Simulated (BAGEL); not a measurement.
# AlSnSiH7 (SMILES [SiH3][AlH][SnH3]), step by step

We compute a single-point energy (HF/x2c-SVPall), then the energy (NEVPT2(2,2)/x2c-SVPall) of AlSnSiH7. 

The results are computed with BAGEL 1.2.2.

## Step 1: The structure to begin with

The species is AlSnSiH7 (10 atoms), meant as a singlet with charge 0. SMILES: `[SiH3][AlH][SnH3]`. The Sn3–H8 distance was set to 4.797 Å, away from the relaxed value. At this shape a bond of the SMILES string is far longer than usual.

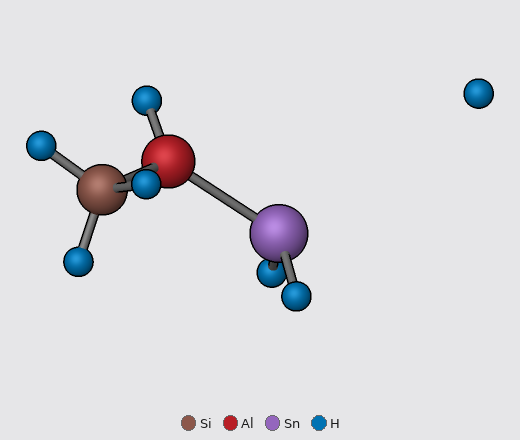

The structure, seen from a chosen angle (silicon brown, aluminium red, tin purple, hydrogen blue).

## Step 2: The energy at HF/x2c-SVPall (DKH2, density fitting with AutoAux) (run 1)

input.json reads:

```json
{ "bagel" : [

{
  "title" : "molecule",
  "basis" : "x2c-svpall.json",
  "df_basis" : "x2c-svpall-autoaux.json",
  "angstrom" : "true",
  "dkh" : "true",
  "geometry" : [
    { "atom" : "Si", "xyz" : [      -3.895162,      -0.368022,      -2.688402 ] },
    { "atom" : "Al", "xyz" : [      -1.536662,      -1.018822,      -2.472802 ] },
    { "atom" : "Sn", "xyz" : [      -0.763762,      -2.528622,      -0.421402 ] },
    { "atom" : "H", "xyz" : [      -4.752062,      -1.587622,      -2.757002 ] },
    { "atom" : "H", "xyz" : [      -4.193362,       0.467578,      -3.884802 ] },
    { "atom" : "H", "xyz" : [      -4.322062,       0.395178,      -1.479502 ] },
    { "atom" : "H", "xyz" : [      -0.444362,      -0.560422,      -3.534102 ] },
    { "atom" : "H", "xyz" : [       2.608000,      -0.374300,       2.224600 ] },
    { "atom" : "H", "xyz" : [      -2.039162,      -2.926422,       0.648798 ] },
    { "atom" : "H", "xyz" : [      -0.086162,      -4.013922,      -0.941202 ] }
  ]
},

{
  "title" : "hf"
},

{
  "title" : "print",
  "file" : "orbitals.molden",
  "orbitals" : "true"
}

]}
```

The basis set x2c-SVPall is read from a file made from the Basis Set Exchange's data (not shown).

On the command line:

```
$ BAGEL_NUM_THREADS=1 BAGEL input.json > input.out
```

Output:

```text
* using 1 threads per process

  ===============================================================
  ===============================================================

  *** Geometry ***

  { "atom" : "Si", "xyz" : [     -7.360789,     -0.695461,     -5.080343 ] },
  { "atom" : "Al", "xyz" : [     -2.903870,     -1.925295,     -4.672919 ] },
  { "atom" : "Sn", "xyz" : [     -1.443301,     -4.778403,     -0.796334 ] },
  { "atom" : "H", "xyz" : [     -8.980096,     -3.000171,     -5.209979 ] },
  { "atom" : "H", "xyz" : [     -7.924306,      0.883594,     -7.341212 ] },
  { "atom" : "H", "xyz" : [     -8.167513,      0.746778,     -2.795854 ] },
  { "atom" : "H", "xyz" : [     -0.839722,     -1.059044,     -6.678485 ] },
  { "atom" : "H", "xyz" : [      4.928406,     -0.707324,      4.203885 ] },
  { "atom" : "H", "xyz" : [     -3.853458,     -5.530136,      1.226051 ] },
  { "atom" : "H", "xyz" : [     -0.162823,     -7.585213,     -1.778614 ] },

  Number of auxiliary basis functions:      827

  Since a DF basis is specified, we compute 2- and 3-index integrals:
    o Being stored without compression. Storage requirement is 0.076 GB

  Number of basis functions:      107
  Number of electrons      :       84

    * METHOD: MOLECULE                             0.79

  *** RHF ***

  === Nuclear Repulsion ===
   350.2177226771

      * DIIS with orbital gradients will be used.

  === RHF iteration (x2c-svpall.json) ===
      0      -6706.87034932          0.00643926           0.36
      1      -6706.74126765          0.00693315           0.35
      2      -6706.95563460          0.00373770           0.35
      3      -6707.00076170          0.00199359           0.36
      4      -6707.01011761          0.00097727           0.36
      5      -6707.01250748          0.00025859           0.36
      6      -6707.01264914          0.00009136           0.37
      7      -6707.01266922          0.00001860           0.36
      8      -6707.01267039          0.00000512           0.36
      9      -6707.01267050          0.00000169           0.36
     10      -6707.01267051          0.00000041           0.36
     11      -6707.01267051          0.00000010           0.36
     12      -6707.01267051          0.00000003           0.37
     13      -6707.01267051          0.00000001           0.37
     14      -6707.01267051          0.00000001           0.37
    * SCF iteration converged.

    * Permanent dipole moment:
           (    1.917260,     0.760165,     1.856868) a.u.

    * METHOD: HF                                   6.30

    * METHOD: PRINT                                0.03

  ===============================================================
```

Wall time 7.5 s (1 thread of Arm Neoverse V1, shared host); peak memory 0.3 GiB.

## Step 3: A single-point energy at NEVPT2(2,2)/x2c-SVPall (DKH2, density fitting with AutoAux) (run 2)

input.json reads:

```json
{ "bagel" : [

{
  "title" : "molecule",
  "basis" : "x2c-svpall.json",
  "df_basis" : "x2c-svpall-autoaux.json",
  "angstrom" : true,
  "dkh" : true,
  "geometry" : [
    { "atom" : "Si", "xyz" : [   -3.895162,   -0.368022,   -2.688402 ] },
    { "atom" : "Al", "xyz" : [   -1.536662,   -1.018822,   -2.472802 ] },
    { "atom" : "Sn", "xyz" : [   -0.763762,   -2.528622,   -0.421402 ] },
    { "atom" : "H", "xyz" : [   -4.752062,   -1.587622,   -2.757002 ] },
    { "atom" : "H", "xyz" : [   -4.193362,    0.467578,   -3.884802 ] },
    { "atom" : "H", "xyz" : [   -4.322062,    0.395178,   -1.479502 ] },
    { "atom" : "H", "xyz" : [   -0.444362,   -0.560422,   -3.534102 ] },
    { "atom" : "H", "xyz" : [    2.608000,   -0.374300,    2.224600 ] },
    { "atom" : "H", "xyz" : [   -2.039162,   -2.926422,    0.648798 ] },
    { "atom" : "H", "xyz" : [   -0.086162,   -4.013922,   -0.941202 ] }
  ]
},
{ "title" : "hf" },
{ "title" : "nevpt2", "nstate" : 1, "nact" : 2, "nclosed" : 41, "active" : [42, 43], "maxiter" : 200, "natocc" : true, "ncore" : 28 },
{ "title" : "print", "file" : "orbitals.molden", "orbitals" : true }

]}
```

The basis set x2c-SVPall is read from a file made from the Basis Set Exchange's data (not shown).

On the command line:

```
$ BAGEL_NUM_THREADS=1 BAGEL input.json > input.out
```

Output:

```text
* using 1 threads per process

  ===============================================================
  ===============================================================

  *** Geometry ***

  { "atom" : "Si", "xyz" : [     -7.360789,     -0.695461,     -5.080343 ] },
  { "atom" : "Al", "xyz" : [     -2.903870,     -1.925295,     -4.672919 ] },
  { "atom" : "Sn", "xyz" : [     -1.443301,     -4.778403,     -0.796334 ] },
  { "atom" : "H", "xyz" : [     -8.980096,     -3.000171,     -5.209979 ] },
  { "atom" : "H", "xyz" : [     -7.924306,      0.883594,     -7.341212 ] },
  { "atom" : "H", "xyz" : [     -8.167513,      0.746778,     -2.795854 ] },
  { "atom" : "H", "xyz" : [     -0.839722,     -1.059044,     -6.678485 ] },
  { "atom" : "H", "xyz" : [      4.928406,     -0.707324,      4.203885 ] },
  { "atom" : "H", "xyz" : [     -3.853458,     -5.530136,      1.226051 ] },
  { "atom" : "H", "xyz" : [     -0.162823,     -7.585213,     -1.778614 ] },

  Number of auxiliary basis functions:      827

  Since a DF basis is specified, we compute 2- and 3-index integrals:
    o Being stored without compression. Storage requirement is 0.076 GB

  Number of basis functions:      107
  Number of electrons      :       84

    * METHOD: MOLECULE                             0.77

  *** RHF ***

  === Nuclear Repulsion ===
   350.2177226771

      * DIIS with orbital gradients will be used.

  === RHF iteration (x2c-svpall.json) ===
      0      -6706.87034932          0.00643926           0.37
      1      -6706.74126765          0.00693315           0.37
      2      -6706.95563460          0.00373770           0.37
      3      -6707.00076170          0.00199359           0.37
      4      -6707.01011761          0.00097727           0.37
      5      -6707.01250748          0.00025859           0.37
      6      -6707.01264914          0.00009136           0.36
      7      -6707.01266922          0.00001860           0.37
      8      -6707.01267039          0.00000512           0.36
      9      -6707.01267050          0.00000169           0.37
     10      -6707.01267051          0.00000041           0.37
     11      -6707.01267051          0.00000010           0.37
     12      -6707.01267051          0.00000003           0.37
     13      -6707.01267051          0.00000001           0.37
     14      -6707.01267051          0.00000001           0.38
    * SCF iteration converged.

    * Permanent dipole moment:
           (    1.917260,     0.760165,     1.856868) a.u.

    * METHOD: HF                                   6.43

    * freezing 28 orbitals
  ---------------------------
      CASSCF calculation
  ---------------------------

    ==== Active orbitals : =====
         Orbital 42
         Orbital 43
    ============================

    * nstate   :      1
    * nclosed  :     41
    * nact     :      2
    * nvirt    :     64
  === CASSCF iteration (x2c-svpall.json) ===

    * Using the second-order algorithm

      0  0     -6707.11930353     4.67e-03      0.08

      1  0     -6707.14555654     2.32e-04      1.73

      2  0     -6707.14563066     1.99e-05      1.69

      3  0     -6707.14563102     4.70e-06      1.66

      4  0     -6707.14563104     1.11e-06      1.69

      5  0     -6707.14563104     2.61e-07      1.64

      6  0     -6707.14563104     6.16e-08      1.51

      7  0     -6707.14563104     1.45e-08      1.37

      8  0     -6707.14563104     3.43e-09      1.26

    * Second-order optimization converged. *

     guess   0:   closed 1.                   open ..

  === FCI iteration ===

      0  0     -6706.98809741     8.82e-02      0.00
      1  0     -6707.14050108     2.03e-02      0.00
      2  0 *   -6707.14563104     6.22e-16      0.00

     * ci vector, state   0, <S^2> = 0.0000
       2.     0.7399413513
       .2    -0.6726713883

  === DF-NEVPT2 calculation ===

    * 3-index integral transformation done
    * assembly done

      NEVPT2 correlation energy:   -0.3091932635      0.27

          (+0)     -0.2361354440
          (+0)'    -0.0447943780
          (+1)     -0.0059578121
          (+1)'    -0.0026503079
          (+2)     -0.0000074795
          (-1)     -0.0184296963
          (-1)'    -0.0011968642
          (-2)     -0.0000212814

      NEVPT2 total energy:       -6707.4548243078

    * METHOD: NEVPT2                              14.47

    * METHOD: PRINT                                0.03

  ===============================================================
```

Wall time 22 s (1 thread of Arm Neoverse V1, shared host); peak memory 0.31 GiB.

## Step 4: Results

| quantity | value |
| --- | --- |
| run 1, HF/x2c-SVPall: total energy | -6707.01267 Eh |
| run 1, HF/x2c-SVPall: dipole moment | 7.05 D |
| run 1, HF/x2c-SVPall: HOMO energy | -6.17 eV |
| run 1, HF/x2c-SVPall: LUMO energy | -2.51 eV |
| run 1, HF/x2c-SVPall: HOMO–LUMO gap | 3.66 eV |
| run 2, NEVPT2(2,2)/x2c-SVPall: total energy | -6707.45482 Eh |

**Reading.** One bond (run 1, HF/x2c-SVPall) is far stretched, which a spin-restricted single reference describes badly; a broken-symmetry solution may lie lower.
